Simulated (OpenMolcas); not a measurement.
**NOF (nitrosyl fluoride), step by step**

Aim: the energy (UHF/STO-3G), then a single-point energy (CASSCF(4,4)/STO-3G), then a single-point energy (CASPT2(4,4)/STO-3G), then the energy (SC-NEVPT2(4,4)/STO-3G), then the energy (MRCI(4,4)/STO-3G) of NOF (nitrosyl fluoride). 

Program for the calculation: OpenMolcas 26.06.

5 further runs of the same task are left out: 5 that didn't finish.

### Step 1. The molecule

NOF has 3 atoms, charge 0, and is taken as a singlet. As SMILES, `O=NF`. The N2–F3 distance was set to 3.730 Å, away from the relaxed value. At this shape a bond of the SMILES string is far longer than usual.

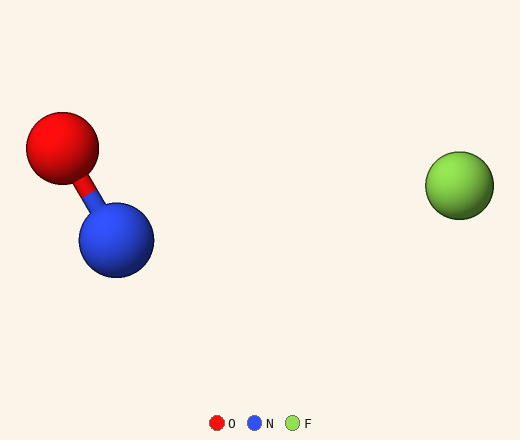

The structure, seen from a chosen angle (oxygen red, nitrogen blue, fluorine green).

### Step 2. The energy at UHF/STO-3G (run 1)

File step1.inp:

```
&GATEWAY
BASLIB = $CurrDir
BASISSET
O.STO-3G....
O1 2.644951 -0.837276 1.366922 angstrom
End of Basis
BASISSET
N.STO-3G....
N2 1.910981 -1.561986 0.884162 angstrom
End of Basis
BASISSET
F.STO-3G....
F3 -1.028520 0.238580 -0.540950 angstrom
End of Basis
&SEWARD
&SCF
UHF
SCRAMBLE = 0.25
PRORBITALS = 1 1
```

The basis set STO-3G is read from a file made from the Basis Set Exchange's data (not shown).

The run is started by

```
$ export MOLCAS_MEM=1860
$ pymolcas step1.inp > step1.log
```

The log of the run, shortened:

```text
--- Start Module: gateway ---
[...]
--- Stop Module: gateway /rc=_RC_ALL_IS_WELL_ ---
--- Start Module: seward ---
[...]
      Basis functions           15
--- Stop Module: seward /rc=_RC_ALL_IS_WELL_ ---
--- Start Module: scf ---
[...]
       Convergence after  45 Iterations
[...]
::    Total SCF energy                               -225.5128330497
[...]
      Total spin, S                                     0.6861255284
[...]
      Total electronic charge=   24.000000
      Total            charge=   -0.000000
[...]
      Dipole Moment (debye):
      Origin of the operator (angstrom)=    1.0108   -0.6272    0.4892
                   X=  1.5706E-01               Y=  1.5467E-01               Z=  1.0319E-01           Total=  2.4340E-01
      Quadrupole Moment (debye*angstrom):
[...]
--- Stop Module: scf /rc=_RC_ALL_IS_WELL_ ---
[...]
```

Wall time 2.4 s (1 thread of Arm Neoverse V1, shared host); peak memory 0.37 GiB.

### Step 3. A single-point energy at CASSCF(4,4)/STO-3G (run 2)

File step2.inp:

```
>>> EXPORT MOLCAS_PRINT=2

&GATEWAY
  BasLib=$CurrDir
  BasisSet
  O.STO-3G....
  O1 2.644951 -0.837276 1.366922 angstrom
  End of Basis
  BasisSet
  N.STO-3G....
  N2 1.910981 -1.561986 0.884162 angstrom
  End of Basis
  BasisSet
  F.STO-3G....
  F3 -1.028520 0.238580 -0.540950 angstrom
  End of Basis

&SEWARD

&RASSCF
  FileOrb=$CurrDir/step1.UnaOrb
  Spin=1
  Nactel=4 0 0
  Inactive=10
  Ras2=4
  OrbListing=Nothing
  OrbAppear=Compact
```

The basis set STO-3G is read from a file made from the Basis Set Exchange's data (not shown).

The run is started by

```
$ export MOLCAS_MEM=1860
$ pymolcas step2.inp > step2.log
```

The log of the run, shortened:

```text
--- Start Module: gateway ---
[...]
--- Stop Module: gateway /rc=_RC_ALL_IS_WELL_ ---
--- Start Module: seward ---
[...]
      Basis functions           15
--- Stop Module: seward /rc=_RC_ALL_IS_WELL_ ---
--- Start Module: rasscf ---
[...]
      Number of active orbitals                  4
[...]
      Spin quantum number                      0.0
[...]
      Active orbitals                            4
[...]
      Number of CSFs                            20
[...]
      Number of root(s) required                 1
[...]
      Convergence after 11 iterations
[...]
      printout of CI-coefficients larger than  0.05 for root  1
      energy=    -225.557883
      conf/sym  1111     Coeff  Weight
             1  2200  -0.68762 0.47282
             6  2020   0.68736 0.47246
            14  0202   0.16243 0.02638
            20  0022  -0.16236 0.02636
      Natural orbitals and occupation numbers for root  1
      sym 1:   1.892541   1.000382   0.999618   0.107459
      ************************************************************************************************************************
      *                                                    Final results                                                     *
[...]
::    RASSCF root number  1 Total energy:   -225.55788316
[...]
      Total electronic charge=   24.000000
      Total            charge=   -0.000000
[...]
      Dipole Moment (debye):
      Origin of the operator (angstrom)=    1.0108   -0.6272    0.4892
                   X=  2.5670E-01               Y=  2.5273E-01               Z=  1.6871E-01           Total=  3.9778E-01
      Quadrupole Moment (debye*angstrom):
[...]
--- Stop Module: rasscf /rc=_RC_ALL_IS_WELL_ ---
[...]
```

Run time: 1.8 s. Hardware: 1 thread of Arm Neoverse V1, shared host; peak memory 0.37 GiB.

### Step 4. The energy at CASPT2(4,4)/STO-3G (run 3)

File step3.inp:

```
* FNO CASPT2

&GATEWAY
 BasLib=$CurrDir
 BasisSet
 O.STO-3G....
 O1 2.644951 -0.837276 1.366922 angstrom
 End of Basis
 BasisSet
 N.STO-3G....
 N2 1.910981 -1.561986 0.884162 angstrom
 End of Basis
 BasisSet
 F.STO-3G....
 F3 -1.028520 0.238580 -0.540950 angstrom
 End of Basis

&SEWARD

&RASSCF
 FileOrb=$CurrDir/step2.RasOrb
 Spin=1
 Nactel=4 0 0
 Inactive=10
 Ras2=4
 OrbListing=Nothing
 OrbAppear=Compact

&CASPT2
 Imaginary=0.1
 Frozen=3
```

The basis set STO-3G is read from a file made from the Basis Set Exchange's data (not shown).

The run is started by

```
$ export MOLCAS_MEM=1860
$ pymolcas step3.inp > step3.log
```

The log of the run:

```text
--- Start Module: gateway ---

                                              &GATEWAY

                       available to each process: 1.9 GB of memory, 1 thread

 Basis Set     1 Label: O.STO-3G....
 Basis set is read from library:.
 basistype.tbl is not found

 Basis Set     2 Label: N.STO-3G....
 Basis set is read from library:.
 basistype.tbl is not found

 Basis Set     3 Label: F.STO-3G....
 Basis set is read from library:.
 basistype.tbl is not found

++    Symmetry information:
      ---------------------

                    Character Table for C1

                             E
                    a        1  x, y, xy, Rz, z, xz, Ry, yz, Rx, I
--

++    Basis set information:
      ----------------------

      Basis set label: O.STO-3G.........

      Electronic valence basis set:
      ------------------
      Associated Effective Charge   8.000000 au
      Associated Actual Charge      8.000000 au
      Nuclear Model: Point charge

      Shell  nPrim  nBasis  Cartesian Spherical Contaminant
         s       6       2        X
         p       3       1        X

      Basis set label: N.STO-3G.........

      Electronic valence basis set:
      ------------------
      Associated Effective Charge   7.000000 au
      Associated Actual Charge      7.000000 au
      Nuclear Model: Point charge

      Shell  nPrim  nBasis  Cartesian Spherical Contaminant
         s       6       2        X
         p       3       1        X

      Basis set label: F.STO-3G.........

      Electronic valence basis set:
      ------------------
      Associated Effective Charge   9.000000 au
      Associated Actual Charge      9.000000 au
      Nuclear Model: Point charge

      Shell  nPrim  nBasis  Cartesian Spherical Contaminant
         s       6       2        X
         p       3       1        X
--

++    Molecular structure info:
      -------------------------

                    ************************************************
                    **** Cartesian Coordinates / bohr, angstrom ****
                    ************************************************

     Center  Label                x              y              z                     x              y              z
        1      O1               4.998233      -1.582222       2.583108              2.644951      -0.837276       1.366922
        2      N2               3.611231      -2.951726       1.670824              1.910981      -1.561986       0.884162
        3      F3              -1.943621       0.450851      -1.022247             -1.028520       0.238580      -0.540950

                    ***************************************
                    *    InterNuclear Distances / bohr    *
                    ***************************************

               1 O1            2 N2            3 F3
    1 O1       0.000000
    2 N2       2.152110        0.000000
    3 F3       8.082160        7.048868        0.000000

                    *******************************************
                    *    InterNuclear Distances / angstrom    *
                    *******************************************

               1 O1            2 N2            3 F3
    1 O1       0.000000
    2 N2       1.138848        0.000000
    3 F3       4.276895        3.730100        0.000000
--

            Nuclear Potential Energy             43.86708960 au

--- Stop Module: gateway /rc=_RC_ALL_IS_WELL_ ---

--- Start Module: seward ---

                                              &SEWARD

                       available to each process: 1.9 GB of memory, 1 thread

               SEWARD will generate:
                  Multipole Moment integrals up to order  2
                  Kinetic Energy integrals
                  Nuclear Attraction integrals (point charge)
                  One-Electron Hamiltonian integrals
                  Velocity integrals
                  Orbital angular momentum around (  1.9101  -1.1853   0.9244 )
                  Velocity quadrupole around (  1.9101  -1.1853   0.9244 )
                  Two-Electron Repulsion integrals

                   Integrals are discarded if absolute value <: 1.00E-14
                   Integral cutoff threshold is set to       <: 1.00E-16

            Nuclear Potential Energy             43.86708960 au

      Basis set specifications :
      Symmetry species         a
      Basis functions           15

--- Stop Module: seward /rc=_RC_ALL_IS_WELL_ ---

--- Start Module: rasscf ---

                                              &RASSCF

                       available to each process: 1.9 GB of memory, 1 thread

      Header of the ONEINT file:
      --------------------------

      OrdInt status: non-squared

      Cartesian coordinates in angstrom:
      -----------------------------------------------------
      No.  Label        X            Y            Z
      -----------------------------------------------------
       1   O1         2.64495100  -0.83727600   1.36692200
       2   N2         1.91098100  -1.56198600   0.88416200
       3   F3        -1.02852000   0.23858000  -0.54095000
      -----------------------------------------------------
      Nuclear repulsion energy =   43.86708960

++    Wave function specifications:
      -----------------------------

      Number of closed shell electrons          20
      Number of electrons in active shells       4
      Max number of holes in RAS1 space          0
      Max nr of electrons in RAS3 space          0
      Number of inactive orbitals               10
      Number of active orbitals                  4
      Number of secondary orbitals               1
      Spin quantum number                      0.0
      State symmetry                             1
--

++    Orbital specifications:
      -----------------------

      Symmetry species                           1
                                                 a
      Frozen orbitals                            0
      Inactive orbitals                         10
      Active orbitals                            4
      RAS1 orbitals                              0
      RAS2 orbitals                              4
      RAS3 orbitals                              0
      Secondary orbitals                         1
      Deleted orbitals                           0
      Number of basis functions                 15
--

++    CI expansion specifications:
      ----------------------------

      Number of CSFs                            20
      Number of spin combinations               21
      Number of determinants                    36
      Number of root(s) required                 1
      Root chosen for geometry opt.              1
      CI root used                               1

      highest root included in the CI            1
      max. size of the explicit Hamiltonian     20
--

++    Optimization specifications:
      ----------------------------

      RASSCF algorithm: Conventional
      Maximum number of macro iterations       200
      Maximum number of SX iterations          100
      Threshold for RASSCF energy            1.000E-08
      Threshold for max MO rotation          1.000E-01
      Threshold for max BLB element          1.000E-04
      Level shift parameter                  5.000E-01
      Make Quasi-Newton update
--

      The MO-coefficients are taken from the file:
      step2.RasOrb
      Title: RASSCF average (pseudo-natural) orbitals

      Total molecular charge    0.00

      ************************************************************************************************************************
      *                                            Wave function control section                                             *
      ************************************************************************************************************************

                                         RASSCF iterations: Energy and convergence statistics
                                         ----------------------------------------------------

          iter iter root      energy       change     param      element    value   shift minimum  type update hh:mm:ss
 Nr of preliminary CI iterations:   1
        1   1    4    1  -225.55788316    0.00E+00  -3.89E-05    4  15 1  5.35E-05   0.07   0.00    SX    NO    0:00:00
        2   1    3    1  -225.55788317   -4.14E-09   3.86E-05    9  13 1  1.70E-05   0.07   0.00    SX    NO    0:00:00
        3   1    3    1  -225.55788317   -2.79E-09  -3.85E-05    9  12 1  1.69E-05   0.07   0.00    SX    NO    0:00:00
        4   1    3    1  -225.55788317   -2.67E-09   3.85E-05    9  13 1  1.69E-05   0.07   0.00    SX    NO    0:00:00
      Convergence after  4 iterations
        5   1    3    1  -225.55788317   -2.64E-09   3.85E-05    9  12 1  1.69E-05   0.07   0.00    SX    NO    0:00:00

      ************************************************************************************************************************
                                                      Wave function printout:
                       occupation of active orbitals, and spin coupling of open shells (u,d: Spin up or down)
      ************************************************************************************************************************

      Note: transformation to natural orbitals
      has been made, which may change the order of the CSFs.

      printout of CI-coefficients larger than  0.05 for root  1
      energy=    -225.557883
      conf/sym  1111     Coeff  Weight
             1  2200  -0.68762 0.47282
             6  2020   0.68736 0.47246
            14  0202   0.16243 0.02638
            20  0022  -0.16236 0.02636

      Natural orbitals and occupation numbers for root  1
      sym 1:   1.892541   1.000382   0.999618   0.107459

      ************************************************************************************************************************
      *                                                    Final results                                                     *
      ************************************************************************************************************************

++    Final optimization conditions:
      ------------------------------

      Average CI energy                            -225.55788317
      RASSCF energy for state  1                   -225.55788317
      Super-CI energy                                -0.00000000
      RASSCF energy change                           -0.00000000
      Max change in MO coefficients              -5.403E-05
      Max non-diagonal density matrix element     3.848E-05
      Maximum BLB matrix element                  1.689E-05
      (orbital pair   9,  12 in symmetry   1)
      Norm of electronic gradient            2.414E-05
--

      Final state energy(ies):
      ------------------------

::    RASSCF root number  1 Total energy:   -225.55788317
      Von Neumann Entropy (Root   1) =  1.30203

      Mulliken population analysis for root number:  1
      -----------------------------------------------

++    Molecular charges:
      ------------------

      Mulliken charges per centre
      ---------------------------

                O1      N2      F3
      Total    8.0347  6.9653  9.0000

      N-E     -0.0347  0.0347  0.0000

      Total electronic charge=   24.000000

      Total            charge=   -0.000000
--

      Expectation values of various properties for root number:  1
      -----------------------------------------------------------

++    Molecular properties:
      ---------------------

      Charge (e):
                      =   -0.0000
      Dipole Moment (debye):
      Origin of the operator (angstrom)=    1.0108   -0.6272    0.4892
                   X=  2.5674E-01               Y=  2.5276E-01               Z=  1.6873E-01           Total=  3.9784E-01
      Quadrupole Moment (debye*angstrom):
      Origin of the operator (angstrom)=    1.0108   -0.6272    0.4892
                  XX= -1.2957E+01              XY= -9.1355E-01              XZ=  7.1778E-02              YY= -1.3002E+01
                  YZ= -6.6012E-01              ZZ= -1.3087E+01
      In traceless form (debye*angstrom)
                  XX=  8.7241E-02              XY= -1.3703E+00              XZ=  1.0767E-01              YY=  2.0261E-02
                  YZ= -9.9018E-01              ZZ= -1.0750E-01
--

      Average orbitals are written to the RASORB file
      Natural orbitals for root   1 are written to the RASORB.1 file
      Spin density orbitals for root   1 are written to the SPDORB.1 file

--- Stop Module: rasscf /rc=_RC_ALL_IS_WELL_ ---

--- Start Module: caspt2 ---

                                              &CASPT2

                       available to each process: 1.9 GB of memory, 1 thread

 ###############################################################################
 ###    WARNING: User changed nr of frozen orbitals.                         ###
 ###############################################################################

++    Wave function specifications:
      -----------------------------

      Number of closed shell electrons          14
      Number of electrons in active shells       4
      Max number of holes in RAS1 space          0
      Max number of electrons in RAS3 space      0
      Number of inactive orbitals                7
      Number of active orbitals                  4
      Number of secondary orbitals               1
      Spin quantum number                      0.0
      State symmetry                             1
      Number of CSFs                            20
      Number of CASSCF root(s) available         1
      CASPT2 state passed to geometry opt.       1
      A file JOBMIX will be created
      This is a CASSCF or RASSCF reference function
--

++    Orbital specifications:
      -----------------------

      Symmetry species                           1
                                                 a
      Frozen orbitals                            3
      Inactive orbitals                          7
      Active orbitals                            4
      Secondary orbitals                         1
      Deleted orbitals                           0
      Number of basis functions                 15
--

++    CASPT2 specifications:
      ----------------------

      Type of calculation                        SS-CASPT2
      Fock operator                              state-specific
      IPEA shift                                 0.25
      Real shift                                 0.00
      Imaginary shift                            0.10
      The input orbitals will be transformed to quasi-canonical
--

--------------------------------------------------------------------------------
 Estimated memory requirements:
  POLY3 :                   250840
  RHS:                      253264
  SIGMA :                   251792
  PRPCTL:                        0
 Available workspace:    232490254

++ CASPT2 computation for group   1

********************************************************************************
 Multi-State initialization phase begins for group   1
--------------------------------------------------------------------------------
********************************************************************************
 Compute H0 matrices for state    1
--------------------------------------------------------------------------------
--------------------------------------------------------------------------------
 H0 matrices have been computed.

********************************************************************************
  CASPT2 EQUATION SOLUTION
--------------------------------------------------------------------------------
 Invalid disk address                    -8
 I/O error in DaFile_checkarg
 Unit =                    45

--- Stop Module: caspt2 /rc=-6 ---

.########################.
.# Non-zero return code #.
.########################.

    Timing: Wall=1.50 User=1.10 System=0.39
```

It took 1.8 s on 1 thread of Arm Neoverse V1, shared host; peak memory 0.37 GiB.

The job broke off with an error.

[end of part 1 of 2]
